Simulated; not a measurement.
# Atoms in LaGaS₃

LaGaS₃ (space group I4/mcm, No. 140), with a = 6.437 Å and c = 9.857 Å. This is the relaxed structure, by PBEsol.

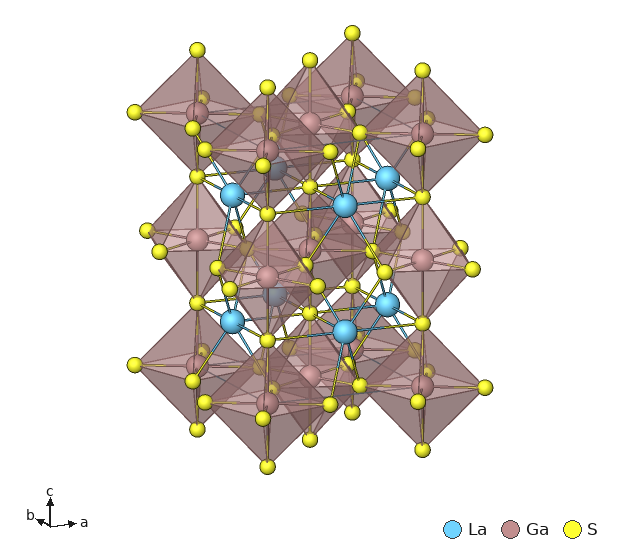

The Ga atoms sit inside the shaded polyhedra. The frame is the conventional cell. Atoms beyond the cell are drawn where they complete the neighbours of those inside.

Around each La lie eight S, four at 2.94 Å and four at 3.22 Å. Around each Ga lie six S, at the corners of an octahedron, 2.37–2.46 Å away. The GaS₆ octahedra share corners with one another. The bonds link all atoms into one three-dimensional net.

With 4 formula units in a cell of 408.5 Å³ the density is 4.96 g/cm³. This arrangement was built for the calculation; it isn't taken from a measured crystal.

Measured cost: 28 s on 8 threads of Arm Neoverse V1, shared host (cell relaxation, PBEsol, LaGaS3, 10 atoms, k-mesh 8×8×8, cutoff 420 eV).
